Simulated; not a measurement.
# CH₃Cl₃Sn: geometry relaxation

System: CH₃Cl₃Sn, SMILES [CH3][Sn]([Cl])([Cl])[Cl].
Method: PBE/def2-SVP, RKS, core potentials def2-SVP.

The geometry comes from this level: PBE0-D4/def2-TZVP. Figures and captions count atoms from 1; the log counts them from 0 in places.

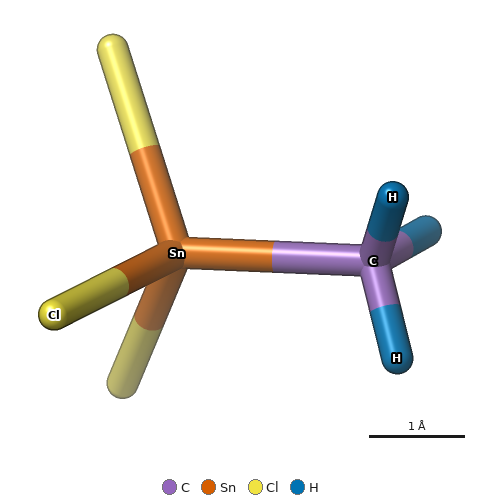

*The starting structure (stick view, seen at a tilt). Sticks mark near contacts.*

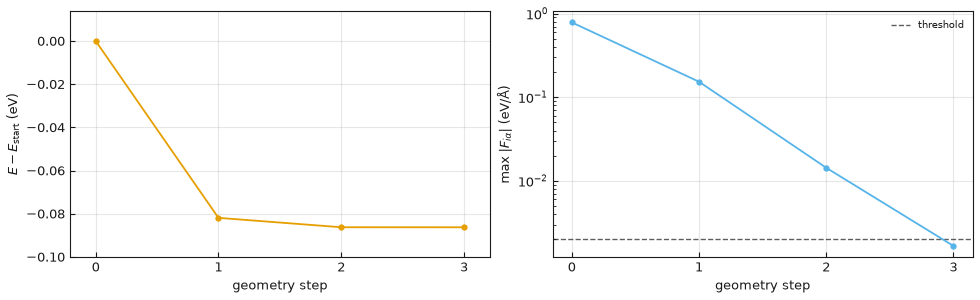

*Progress of the relaxation, step by step (the first geometry is step 0 here and step 1 in the log).*

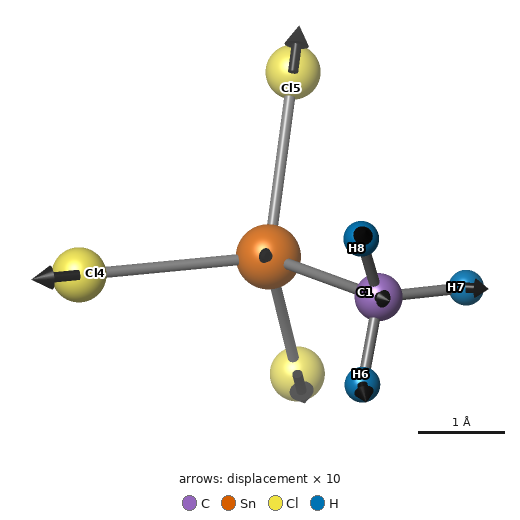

*The starting structure with the displacements as black arrows, magnified 10 times (ball-and-stick view, seen at a tilt). The two geometries are laid on each other by the best rigid fit.*

The largest moves after the best rigid fit, 0.058 Å, are those of Cl3, Cl4 and Cl5. Largest moves by element: Cl 0.058 Å, H 0.027 Å, C 0.022 Å, Sn 0.016 Å. Among the contacts that change: Sn2–Cl3 2.309 → 2.361 Å, C1–Sn2 2.113 → 2.151 Å, C1–H6 1.089 → 1.105 Å. Over 3 geometry steps the energy falls by 0.086 eV. Largest force component: 0.79 eV/Å at the start, 0.0017 eV/Å at the end. (Atoms are counted from 1 in the order of the input.)

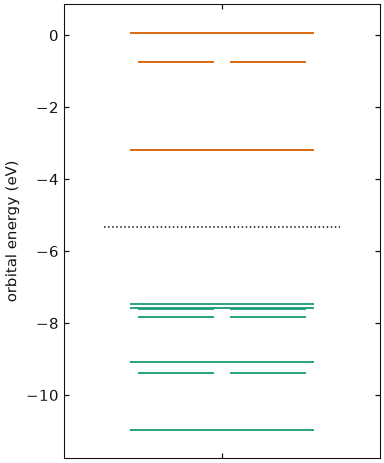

*Orbital energies near the frontier; the dotted line parts filled from empty levels, and levels within 0.02 eV of each other stand side by side.*

Highest filled −7.46 eV, lowest empty −3.19 eV, 4.27 eV apart.

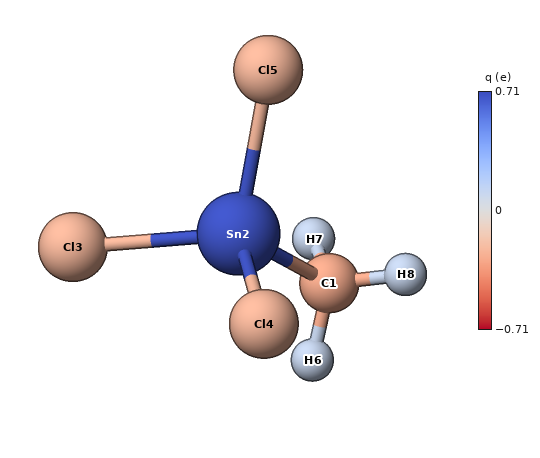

*Mulliken charges, as the colour of each atom (ball-and-stick view, seen at a tilt; atoms are numbered from 1 in the order of the input).*

By element: C −0.28, Sn +0.67, Cl −0.23 and H +0.10 e.

The input that produced these results follows, with the program's output.

## The input
```yaml
basis:
  gaussian:
    orbitals: def2-SVP
crystal:
  periodic: [false, false, false]
  atoms:
    - {symbol: C, position_ang: [-0.879670, -0.268220, 0.850050]}
    - {symbol: Sn, position_ang: [0.604650, 0.184330, -0.584230]}
    - {symbol: Cl, position_ang: [2.479290, -1.141660, -0.340330]}
    - {symbol: Cl, position_ang: [-0.153230, -0.124450, -2.743480]}
    - {symbol: Cl, position_ang: [1.315180, 2.376320, -0.434800]}
    - {symbol: H, position_ang: [-1.176480, -1.308130, 0.723210]}
    - {symbol: H, position_ang: [-0.460110, -0.110730, 1.842400]}
    - {symbol: H, position_ang: [-1.729640, 0.392540, 0.687170]}
hamiltonian:
  xc: {name: PBE}
output:
  orbitals: {seedname: orbitals}
relax:
  f_tol: 0.002
```

Command:
```bash
dft run in.yaml --threads 1 --pin off --max-ram 3480MiB --events-out events.jsonl --progress --plain --runs-dir runs
```

## Output
```
The last accepted step is kept in runs//last_step.txt (removed where the run ends without a failure and the disk answers)
Functional definition: PBE
  name "PBE"
  parameter kappa = 0.804
  parameter beta = 0.06672455060314922
  exchange = pbe_x(kappa = kappa, mu = beta*pi^2/3)
  correlation = pbe_c(beta = beta)
1208 factors; their error is unknown
mean field evaluation 1: about -44451.4897 eV, gradient 5.6e1 eV
mean field evaluation 2: about -44436.7263 eV, gradient 8.2e1 eV
mean field evaluation 4: about -44459.3201 eV, gradient 6.7e0 eV
mean field evaluation 8: about -44459.4432 eV, gradient 2.8e-1 eV
mean field evaluation 16: about -44459.3929 eV, gradient 1.8e-4 eV
mean field -44459.39294385 eV, -1633.8525550275 hartree, gradient 2.2e-5 eV, S^2 0.000000; 0 other end points of the search recorded, 0 dependent functions left out
the calculation of the forces begins
reference -44459.39298207 eV, -1633.8525564320 hartree; 41, 41 occupied and 68, 68 virtual orbitals, 1208 factors
relax step   1: F+E_penalty+E_count = -44459.39294385 eV  Δ(F+E_penalty+E_count) = +0.000e0 eV  max|allowed force component| = 7.864e-1 eV/Å  Δτ_max = 0.0000 Å  (26 SCF iters, accepted)
these checks for a lower state are left out or cut short: starts, cluster_reference, orbital_swaps, neighbouring_geometries, increment
1208 factors; their error is unknown
mean field -44459.47485790 eV, -1633.8555653134 hartree, gradient 8.9e-6 eV, S^2 0.000000; 0 other end points of the search recorded, 0 dependent functions left out
the calculation of the forces begins
reference -44459.47489653 eV, -1633.8555667331 hartree; 41, 41 occupied and 68, 68 virtual orbitals, 1208 factors
relax step   2: F+E_penalty+E_count = -44459.47485790 eV  Δ(F+E_penalty+E_count) = -8.191e-2 eV  max|allowed force component| = 1.534e-1 eV/Å  Δτ_max = 0.0706 Å  (28 SCF iters, accepted)
these checks for a lower state are left out or cut short: starts, cluster_reference, orbital_swaps, neighbouring_geometries, increment
1208 factors; their error is unknown
mean field evaluation 32: about -44459.4792 eV, gradient 1.4e-5 eV
mean field -44459.47920294 eV, -1633.8557249905 hartree, gradient 1.4e-5 eV, S^2 0.000000; 0 other end points of the search recorded, 0 dependent functions left out
the calculation of the forces begins
reference -44459.47924150 eV, -1633.8557264079 hartree; 41, 41 occupied and 68, 68 virtual orbitals, 1208 factors
relax step   3: F+E_penalty+E_count = -44459.47920294 eV  Δ(F+E_penalty+E_count) = -4.345e-3 eV  max|allowed force component| = 1.434e-2 eV/Å  Δτ_max = 0.0122 Å  (28 SCF iters, accepted)
these checks for a lower state are left out or cut short: starts, cluster_reference, orbital_swaps, neighbouring_geometries, increment
1208 factors; their error is unknown
mean field -44459.47922229 eV, -1633.8557257019 hartree, gradient 1.2e-5 eV, S^2 0.000000; 0 other end points of the search recorded, 0 dependent functions left out
the calculation of the forces begins
reference -44459.47926087 eV, -1633.8557271194 hartree; 41, 41 occupied and 68, 68 virtual orbitals, 1208 factors
relax step   4: F+E_penalty+E_count = -44459.47922229 eV  Δ(F+E_penalty+E_count) = -1.936e-5 eV  max|allowed force component| = 1.665e-3 eV/Å  Δτ_max = 0.0012 Å  (20 SCF iters, accepted)
1208 factors; their error is unknown
mean field -44459.47922229 eV, -1633.8557257019 hartree, gradient 1.2e-5 eV, S^2 0.000000; 1 other end points of the search recorded, 0 dependent functions left out
the calculation of the forces begins
reference -44459.47926087 eV, -1633.8557271194 hartree; 41, 41 occupied and 68, 68 virtual orbitals, 1208 factors
Total energy: -44459.47926087 eV, -1633.8557271194 hartree
Atom 0 at    -0.895315    -0.272955     0.865122 Å, force     0.001051     0.000153    -0.000821 eV/Å
Atom 1 at     0.615946     0.187798    -0.595190 Å, force    -0.001665    -0.000298     0.001368 eV/Å
Atom 2 at     2.526681    -1.174980    -0.334004 Å, force     0.000520    -0.000461     0.000215 eV/Å
Atom 3 at    -0.172299    -0.132503    -2.797991 Å, force    -0.000314    -0.000175    -0.000697 eV/Å
Atom 4 at     1.333018     2.431711    -0.431123 Å, force     0.000180     0.000750     0.000112 eV/Å
Atom 5 at    -1.191662    -1.329331     0.729943 Å, force    -0.000084    -0.001117    -0.000442 eV/Å
Atom 6 at    -0.462129    -0.111302     1.869235 Å, force     0.000788     0.000185     0.000894 eV/Å
Atom 7 at    -1.754250     0.401562     0.693998 Å, force    -0.000477     0.000963    -0.000629 eV/Å
Dipole moment:    -0.505349    -0.154079     0.488327 e Å
```

## Trajectory as extended XYZ (Å, eV, eV/Å), 4 frames, from step=1 to step=4
```
8
Properties=species:S:1:pos:R:3:forces:R:3 step=1 energy=-44459.39294
C    -0.8797   -0.2682    0.8500    0.0353   0.0106  -0.0341
Sn    0.6047    0.1843   -0.5842   -0.2569  -0.0784   0.2479
Cl    2.4793   -1.1417   -0.3403    0.6614  -0.4832   0.1028
Cl   -0.1532   -0.1245   -2.7435   -0.2887  -0.1160  -0.7642
Cl    1.3152    2.3763   -0.4348    0.2412   0.7864   0.0687
H    -1.1765   -1.3081    0.7232   -0.1595  -0.5512  -0.0649
H    -0.4601   -0.1107    1.8424    0.2198   0.0827   0.5276
H    -1.7296    0.3925    0.6872   -0.4526   0.3491  -0.0838
8
Properties=species:S:1:pos:R:3:forces:R:3 step=2 energy=-44459.47486
C    -0.8944   -0.2727    0.8642    0.0340   0.0101  -0.0326
Sn    0.6172    0.1882   -0.5964    0.1004   0.0308  -0.0973
Cl    2.5363   -1.1824   -0.3323   -0.1294   0.0942  -0.0197
Cl   -0.1769   -0.1341   -2.8092    0.0561   0.0224   0.1493
Cl    1.3365    2.4434   -0.4298   -0.0472  -0.1534  -0.0131
H    -1.1947   -1.3243    0.7360   -0.0131  -0.1499  -0.0511
H    -0.4701   -0.1136    1.8678    0.0972   0.0341   0.1211
H    -1.7540    0.3955    0.6997   -0.0980   0.1117  -0.0566
8
Properties=species:S:1:pos:R:3:forces:R:3 step=3 energy=-44459.47920
C    -0.8950   -0.2729    0.8649    0.0020   0.0007  -0.0021
Sn    0.6153    0.1876   -0.5946    0.0143   0.0043  -0.0138
Cl    2.5263   -1.1755   -0.3333   -0.0038   0.0029  -0.0007
Cl   -0.1732   -0.1327   -2.7978    0.0018   0.0007   0.0045
Cl    1.3325    2.4319   -0.4304   -0.0014  -0.0047  -0.0005
H    -1.1908   -1.3291    0.7295   -0.0049  -0.0108   0.0005
H    -0.4616   -0.1109    1.8685    0.0023   0.0009   0.0116
H    -1.7535    0.4016    0.6932   -0.0104   0.0059   0.0004
8
Properties=species:S:1:pos:R:3:forces:R:3 step=4 energy=-44459.47922
C    -0.8953   -0.2730    0.8651    0.0011   0.0002  -0.0008
Sn    0.6159    0.1878   -0.5952   -0.0017  -0.0003   0.0014
Cl    2.5267   -1.1750   -0.3340    0.0005  -0.0005   0.0002
Cl   -0.1723   -0.1325   -2.7980   -0.0003  -0.0002  -0.0007
Cl    1.3330    2.4317   -0.4311    0.0002   0.0008   0.0001
H    -1.1917   -1.3293    0.7299   -0.0001  -0.0011  -0.0004
H    -0.4621   -0.1113    1.8692    0.0008   0.0002   0.0009
H    -1.7543    0.4016    0.6940   -0.0005   0.0010  -0.0006
```

## Results in brief

```json
{"quantity": "outcome", "value": "converged"}
{"quantity": "total energy", "value": "−1633.855727 hartree"}
{"quantity": "basis functions", "value": "109"}
{"quantity": "largest force", "value": "0.002 eV/Å"}
{"quantity": "SCF solution under orbital rotations", "value": "stable"}
{"quantity": "HOMO", "value": "−7.46 eV"}
{"quantity": "LUMO", "value": "−3.19 eV"}
{"quantity": "dipole moment", "value": "3.46 D"}
{"quantity": "hardware", "value": "1 thread of Arm Neoverse V1, 24 GiB of memory available, shared host"}
{"quantity": "wall time", "value": "20 s"}
{"quantity": "peak memory", "value": "0.15 GiB"}
```
